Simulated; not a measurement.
# interstitial B in Mg: molecular dynamics, part 2 of 3

Purpose: to see whether the interstitial stays in its void or moves on. The start is relaxed first. Runs: 300 steps of 1 fs under a Langevin thermostat at 1200 K; 300 steps of 1 fs at constant energy, with velocities drawn for 1680 K. The host cell (hcp) has 12 atoms; the extra atom is the last.

DFT PBEsol, plane waves, PAW, scalar-relativistic, no spin polarisation. Earlier steps stand in the parts before.

### 7 Positions and forces

Positions (Å) and forces (eV/Å):

```xyz
13
Lattice="6.420 0.000 0.000 -4.815 8.340 0.000 0.000 0.000 5.213" Properties=species:S:1:pos:R:3:forces:R:3 pbc="T T T" time_fs=38.0 T=590 dE=1.7051
Mg    0.034    0.176    0.151    0.227   -0.395   -0.451
Mg   -0.079    2.252    2.426    0.870   -2.139    0.969
Mg   -1.608    2.661    0.009   -0.280    0.178   -0.254
Mg   -1.526    4.186    2.534   -0.761    1.929   -0.108
Mg   -3.082    5.428   -0.349   -0.370    0.277    0.802
Mg   -2.840    7.038    2.380   -0.838    0.391    0.030
Mg    3.250   -0.021   -0.125   -0.140    0.126    0.441
Mg    3.204    1.834    2.749   -0.305   -0.069   -0.309
Mg    1.436    2.932    0.294    0.607   -0.181   -0.870
Mg    1.739    4.559    2.757   -0.489    0.438   -0.325
Mg   -0.089    5.585   -0.037    0.352    0.001    0.133
Mg    0.043    7.571    2.574   -0.401    0.373   -0.788
B     1.510    6.727    3.827    1.529   -0.928    0.732
13
Lattice="6.420 0.000 0.000 -4.815 8.340 0.000 0.000 0.000 5.213" Properties=species:S:1:pos:R:3:forces:R:3 pbc="T T T" time_fs=75.0 T=798 dE=1.5962
Mg    0.104    0.149    0.077    0.390   -0.195   -0.747
Mg    0.042    1.673    2.498    0.022    0.702    0.533
Mg   -1.814    2.678   -0.065    0.669   -0.096    0.111
Mg   -1.695    4.624    2.347    0.904   -1.330   -0.049
Mg   -2.950    5.318   -0.309   -0.295    0.322    0.165
Mg   -2.940    6.905    2.124   -0.406    1.680    0.061
Mg    3.447   -0.043   -0.263   -0.699    0.038    0.378
Mg    3.076    1.782    2.722    0.014    0.238   -0.469
Mg    1.597    3.029    0.229   -0.166   -0.633   -0.224
Mg    1.533    4.679    2.750   -0.051   -0.375   -0.642
Mg    0.062    5.630   -0.160    0.325    0.125    0.296
Mg    0.056    7.721    2.383    0.265   -0.960    0.375
B     1.968    6.662    3.816   -0.971    0.484    0.212
13
Lattice="6.420 0.000 0.000 -4.815 8.340 0.000 0.000 0.000 5.213" Properties=species:S:1:pos:R:3:forces:R:3 pbc="T T T" time_fs=112.0 T=867 dE=1.3524
Mg    0.361    0.157   -0.193   -0.581   -0.315    0.033
Mg    0.089    1.451    2.613   -0.292    1.172   -0.507
Mg   -1.799    2.571   -0.136    0.626   -0.104    0.077
Mg   -1.353    4.562    2.186   -0.848   -0.300    0.174
Mg   -2.904    5.408   -0.310   -0.205   -0.193   -0.349
Mg   -3.214    7.304    2.032    0.469   -0.117    0.488
Mg    3.271   -0.208   -0.333    0.140    0.568    0.003
Mg    2.966    1.966    2.584    0.562   -0.313   -0.137
Mg    1.664    2.816    0.023   -0.346   -0.190   -0.142
Mg    1.338    4.574    2.393    1.297   -0.001    0.773
Mg    0.480    5.673   -0.011   -0.650   -0.154   -0.381
Mg    0.007    7.522    2.312    0.090   -0.330    0.302
B     1.867    6.537    3.684   -0.263    0.276   -0.334
13
Lattice="6.420 0.000 0.000 -4.815 8.340 0.000 0.000 0.000 5.213" Properties=species:S:1:pos:R:3:forces:R:3 pbc="T T T" time_fs=150.0 T=763 dE=1.3048
Mg    0.279    0.014   -0.487   -0.405   -0.390    0.258
Mg    0.047    1.779    2.427   -0.062   -0.328   -0.305
Mg   -1.428    2.383   -0.251   -0.515    0.434    0.169
Mg   -1.212    4.261    2.187   -0.884    0.414   -0.223
Mg   -3.003    5.348   -0.489    0.189   -0.081   -0.016
Mg   -3.177    7.543    2.011   -0.065   -0.359    0.294
Mg    3.271   -0.200   -0.283    0.297    0.465    0.050
Mg    3.087    2.196    2.472    0.542   -0.975    0.049
Mg    1.507    2.522   -0.072    0.466    0.460   -0.032
Mg    1.520    4.480    2.380    0.722    0.165    0.018
Mg    0.536    5.636   -0.083   -0.674   -0.293   -0.173
Mg   -0.076    7.106    2.464   -0.567    0.842   -0.687
B     1.748    6.494    3.405    0.957   -0.353    0.599
13
Lattice="6.420 0.000 0.000 -4.815 8.340 0.000 0.000 0.000 5.213" Properties=species:S:1:pos:R:3:forces:R:3 pbc="T T T" time_fs=188.0 T=946 dE=1.4758
Mg    0.041   -0.223   -0.585    0.329    0.651    0.669
Mg   -0.014    2.055    2.085    0.437   -0.728    0.741
Mg   -1.400    2.311   -0.316   -0.320    1.020   -0.395
Mg   -1.628    4.329    2.017    0.779    0.867   -0.334
Mg   -2.989    5.265   -0.697    0.743   -0.095    1.181
Mg   -3.178    7.537    2.017    0.124    0.038   -0.092
Mg    3.473    0.018   -0.197   -0.532   -0.416    0.051
Mg    3.352    2.109    2.418   -0.211   -1.560   -0.053
Mg    1.560    2.417   -0.283    0.519    0.220   -0.172
Mg    1.948    4.442    2.340   -1.223   -0.007   -0.971
Mg    0.235    5.376   -0.282    0.203   -0.212   -0.098
Mg   -0.054    6.999    2.388    0.216    0.378   -0.487
B     1.937    6.368    3.398   -1.062   -0.157   -0.040
13
Lattice="6.420 0.000 0.000 -4.815 8.340 0.000 0.000 0.000 5.213" Properties=species:S:1:pos:R:3:forces:R:3 pbc="T T T" time_fs=225.0 T=954 dE=1.1646
Mg   -0.097   -0.137   -0.510    0.314   -0.129   -0.330
Mg    0.099    1.992    2.077   -0.066   -0.345   -0.094
Mg   -1.550    2.762   -0.630    0.139   -0.856    0.272
Mg   -1.667    4.654    1.838    0.246   -0.855    0.576
Mg   -2.906    5.249   -0.553   -1.074    0.937   -0.561
Mg   -3.358    7.569    2.019   -0.170   -0.640    0.499
Mg    3.412   -0.013   -0.159   -0.418   -0.410   -0.767
Mg    3.608    1.409    2.246   -0.307    0.780    0.147
Mg    1.903    2.490   -0.459   -0.325   -0.128   -0.036
Mg    1.842    4.275    2.087   -0.073    0.355    0.037
Mg    0.117    4.998   -0.513    0.323    0.444    0.067
Mg   -0.082    6.986    2.040    0.563    0.235    0.390
B     1.573    6.147    3.441    0.848    0.611   -0.199
13
Lattice="6.420 0.000 0.000 -4.815 8.340 0.000 0.000 0.000 5.213" Properties=species:S:1:pos:R:3:forces:R:3 pbc="T T T" time_fs=262.0 T=879 dE=1.8001
Mg    0.141   -0.123   -0.548   -0.847    0.064   -0.051
Mg    0.386    1.730    2.124   -0.357    0.084   -0.254
Mg   -1.566    2.865   -0.856    0.414   -0.820    0.385
Mg   -1.484    4.647    1.813   -0.296   -0.661   -0.123
Mg   -3.139    5.524   -0.667    0.068   -0.325    0.259
Mg   -3.555    7.327    2.194    2.272    0.972   -1.834
Mg    2.987   -0.214   -0.456    0.688    0.287    0.135
Mg    3.592    1.285    2.134   -0.313    0.834   -0.291
Mg    2.134    2.724   -0.455   -0.646   -0.716   -0.003
Mg    1.678    4.273    1.968    0.435    0.378    0.048
Mg    0.255    4.941   -0.716   -0.290    0.656    0.357
Mg   -0.003    7.106    1.742    0.198   -0.054    0.293
B     1.552    6.215    3.216   -1.328   -0.698    1.079
13
Lattice="6.420 0.000 0.000 -4.815 8.340 0.000 0.000 0.000 5.213" Properties=species:S:1:pos:R:3:forces:R:3 pbc="T T T" time_fs=300.0 T=1581 dE=1.7815
Mg   -0.001   -0.272   -0.632    0.058    1.026   -0.061
Mg    0.519    1.384    2.284   -0.334    0.986   -0.395
Mg   -1.417    2.662   -0.851   -0.086   -0.331   -0.003
Mg   -1.199    4.461    1.752   -0.638   -0.146    0.325
Mg   -3.330    5.462   -0.826    0.634   -0.188    0.206
Mg   -3.105    7.277    1.821   -0.151   -0.738    0.613
Mg    2.848   -0.218   -0.505    0.858    0.433   -1.053
Mg    3.454    1.689    1.648    0.521    0.080    1.054
Mg    2.001    2.632   -0.401   -0.767   -0.037   -0.750
Mg    1.739    4.492    1.983    0.270   -0.376   -0.098
Mg    0.240    5.067   -0.594   -0.306    0.536   -0.588
Mg    0.115    7.473    1.474   -0.582   -0.412    1.144
B     1.336    6.492    3.110    0.522   -0.833   -0.395
```

On run 1: Against a set 1200 K the second half averages 1030 K with a spread of 215 K (in equilibrium 13 atoms would scatter by about 272 K, over a far longer run). The farthest move is 0.73 Å against a mean nearest distance of 2.3 Å: a large displacement, and the run is too short to tell whether atoms leave their places. The interstitial B13 strays up to 0.60 Å from where this run began and ends 0.47 Å from it (the host's drift taken out), so it has kept its site.

### 8 Run 2

300 steps of 1 fs at constant energy, with velocities drawn for 1680 K, starting from the last frame of an earlier run, with new velocities.

Contents of input.yaml:

```yaml
accuracy: low
crystal:
  lattice:
    - [6.42, 0.0, 0.0]
    - [-4.815, 8.339825, 0.0]
    - [0.0, 0.0, 5.21304]
  atoms:
    - { symbol: Mg, position: [-0.02459657, -0.03258144, -0.12127977] }
    - { symbol: Mg, position: [0.20527931, 0.16590828, 0.4380433] }
    - { symbol: Mg, position: [0.01876372, 0.31920387, -0.16330098] }
    - { symbol: Mg, position: [0.21447076, 0.53488569, 0.33611078] }
    - { symbol: Mg, position: [-0.02743945, 0.65493264, -0.15838441] }
    - { symbol: Mg, position: [0.17076896, 0.87250813, 0.34930298] }
    - { symbol: Mg, position: [0.42397194, -0.0261431, -0.09687604] }
    - { symbol: Mg, position: [0.68982869, 0.20247693, 0.31616864] }
    - { symbol: Mg, position: [0.54842812, 0.31556324, -0.07688588] }
    - { symbol: Mg, position: [0.67487666, 0.53866785, 0.38039985] }
    - { symbol: Mg, position: [0.49307863, 0.60756568, -0.11388689] }
    - { symbol: Mg, position: [0.68995997, 0.89603361, 0.28284102] }
    - { symbol: B, position: [0.79199165, 0.77848479, 0.59650801] }
basis:
  ecutwfc: 420.0
kpoints:
  mp_grid: { grid: [2, 2, 2] }
hamiltonian:
  xc: pbesol
scf:
  occupations: { method: fermi_dirac, width: 0.05 }
  lower_state_search: "off"
md:
  timestep: 1
  n_steps: 300
  ensemble: nve
  temperature: 1680.0
  initial_velocities: maxwell_boltzmann
  seed: 246265
```

Started as:

```
$ dft run input.yaml --threads 1 --pin off --max-ram 3072MiB --backend cpu --events-out ev --progress --plain --runs-dir out
```

Log, cut to the lines that bear on the results:

```text
Warning: md: disabling space-group detection — thermal motion breaks the input geometry's symmetry, so no spatial operation reduces the k-mesh or symmetrises the density; time reversal is kept, so that k and −k are solved as one point where they differ and the mesh holds both, and exact [...]
Warning: RAYON_NUM_THREADS=1 ignored (pool sized by the plan → 1); use --threads N
[...]
Pseudopotentials: kind: paw
Pseudopotential: Mg, paw, valence charge 10, recommended cutoff 420 eV (normal), Mg.paw
Pseudopotential: B, paw, valence charge 3, recommended cutoff 420 eV (normal), B.paw
[...]
md step    24: t =    24.00 fs  T =  1512.5 K  F+E_penalty+E_count = -23093.76027699 eV  E_kin = 2.346062 eV  conserved = -23091.41421489 eV  (3 SCF iters)
[...]
md step    32: t =    32.00 fs  T =  1509.8 K  F+E_penalty+E_count = -23093.75611727 eV  E_kin = 2.341871 eV  conserved = -23091.41424634 eV  (3 SCF iters)
md step    33: t =    33.00 fs  T =  1509.1 K  F+E_penalty+E_count = -23093.75502986 eV  E_kin = 2.340804 eV  conserved = -23091.41422623 eV  (3 SCF iters)
md step    34: t =    34.00 fs  T =  1508.8 K  F+E_penalty+E_count = -23093.75458176 eV  E_kin = 2.340377 eV  conserved = -23091.41420465 eV  (3 SCF iters)
```

### 9 The output, continued: dynamics from the last frame of the run before

The log, continued, cut to the lines that bear on the results:

```text
md step    35: t =    35.00 fs  T =  1509.2 K  F+E_penalty+E_count = -23093.75512169 eV  E_kin = 2.340938 eV  conserved = -23091.41418344 eV  (3 SCF iters)
[...]
md step    54: t =    54.00 fs  T =  1700.0 K  F+E_penalty+E_count = -23094.05120961 eV  E_kin = 2.636863 eV  conserved = -23091.41434630 eV  (3 SCF iters)
[...]
  atom   4  Mg     0.88222709    -0.29969651     0.01728983
  atom   5  Mg    -0.85938812     0.53620989    -0.40751500
  atom   6  Mg    -0.35489059    -0.49404589    -0.07942751
  atom   7  Mg     0.52437542    -1.15492867     0.23322845
  atom   8  Mg     0.17414273     0.05211992    -0.20625507
[...]
--- MD trajectory: 300 steps, t = 0.0 → 300.0 fs ---
  final state: T = 1654.1 K   F+E_penalty+E_count = -23093.97984175 eV   E_kin = 2.565631 eV
  conserved energy: peak-to-peak 7.859e-4 eV (6.046e-5 eV/atom) over 300.0 fs
```

Run time: 6.9 min. Hardware: 1 thread of AMD EPYC 9R45 (Zen 5), shared host; peak memory 0.74 GiB.

### 10 The trajectory

The trajectory, every 16 steps (energies from step 0); msd is the mean square displacement from the start, the centre of mass held:

| time (fs) | T (K) | potential energy change (meV/atom) | total energy change (meV/atom) | msd Mg (Å²) | msd B (Å²) |
| --- | --- | --- | --- | --- | --- |
| 0.0 | 1680 | 0.0 | 0.00 | 0.000 | 0.000 |
| 16.0 | 1542 | 16.5 | 0.03 | 0.040 | 0.049 |
| 32.0 | 1510 | 20.3 | 0.01 | 0.128 | 0.362 |
| 48.0 | 1616 | 7.6 | 0.01 | 0.225 | 0.838 |
| 64.0 | 1715 | -4.2 | 0.00 | 0.333 | 0.785 |
| 80.0 | 1345 | 40.0 | 0.04 | 0.422 | 0.549 |
| 96.0 | 1329 | 41.9 | 0.02 | 0.442 | 0.480 |
| 112.0 | 1363 | 37.8 | 0.03 | 0.411 | 0.418 |
| 128.0 | 1323 | 42.5 | 0.01 | 0.360 | 0.223 |
| 144.0 | 1320 | 42.9 | 0.02 | 0.305 | 0.079 |
| 160.0 | 1305 | 44.7 | 0.01 | 0.264 | 0.068 |
| 176.0 | 1068 | 73.0 | 0.04 | 0.248 | 0.183 |
| 192.0 | 1257 | 50.5 | 0.00 | 0.250 | 0.143 |
| 208.0 | 1433 | 29.5 | 0.02 | 0.267 | 0.129 |
| 224.0 | 1526 | 18.4 | 0.00 | 0.298 | 0.157 |
| 240.0 | 1077 | 71.9 | 0.04 | 0.326 | 0.201 |
| 256.0 | 1149 | 63.4 | 0.03 | 0.309 | 0.085 |
| 272.0 | 1539 | 16.9 | 0.02 | 0.252 | 0.016 |
| 288.0 | 1712 | -3.9 | 0.01 | 0.206 | 0.018 |
| 300.0 | 1654 | 3.1 | 0.02 | 0.195 | 0.068 |

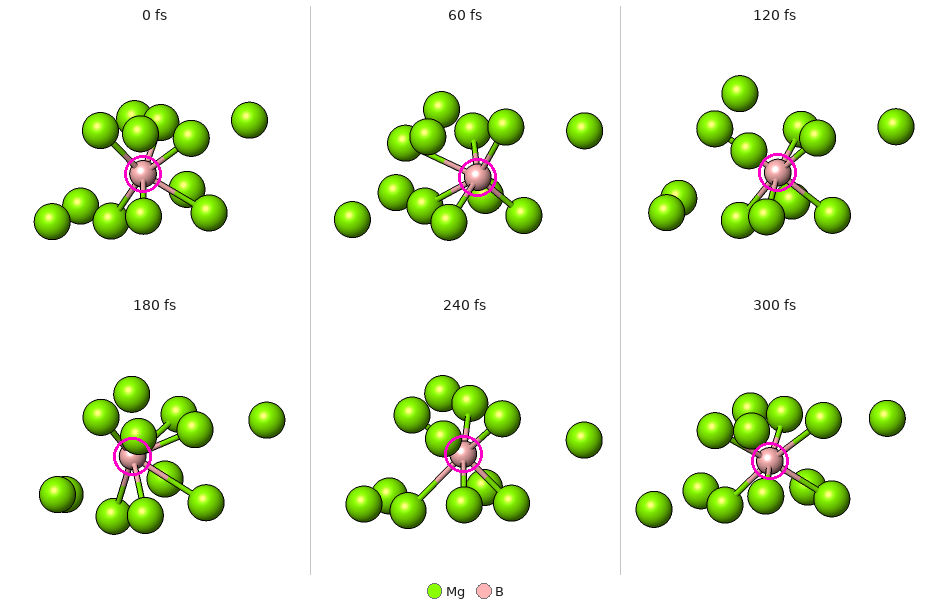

The system at six times, viewed slightly off an axis. Each atom of the cell is drawn once, at one copy chosen for all pictures, so bonds across the cell's faces may be missing. Atoms are followed across the cell's faces. Sticks are the contacts of the first frame, kept unless stretched by 40 %.

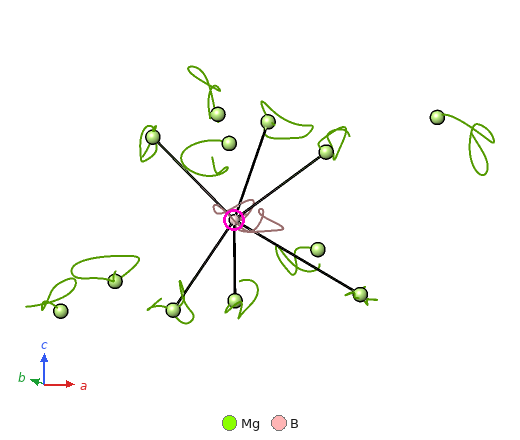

The track of every atom over the whole run, drawn from its starting place (pale balls).

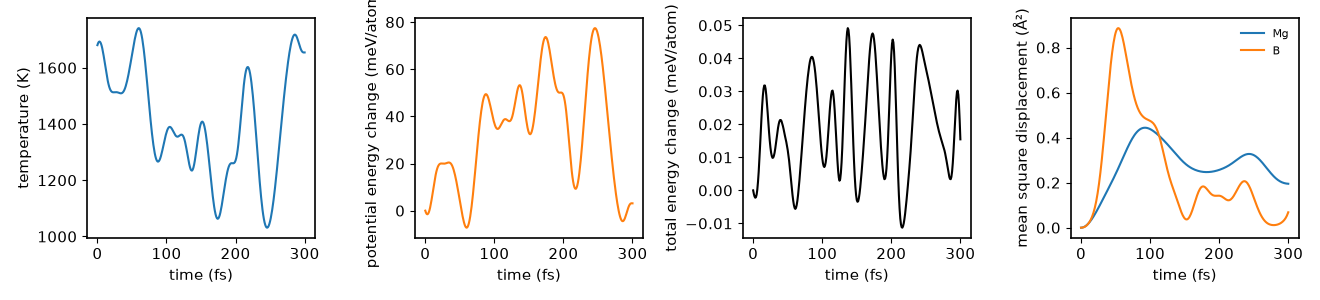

Traces against time; each panel has its own scale.

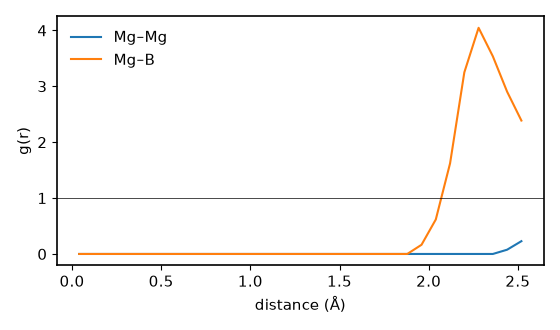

Pair distribution functions over the second half of the run, in bins of 0.08 Å, lightly smoothed, out to 2.6 Å.

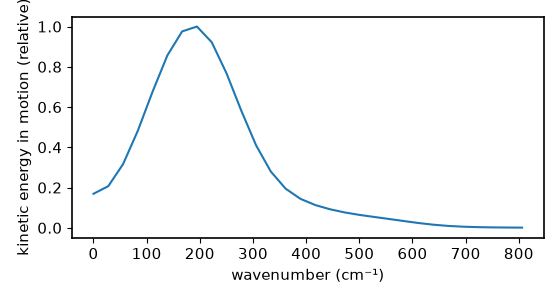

Power spectrum of the mass-weighted velocities; a run of 300 fs resolves no finer than about 220 cm⁻¹.

Maxima of the velocity power spectrum (cm⁻¹, relative height; resolution about 220 cm⁻¹): 190 (100).

(Continued in part 3 of 3.)
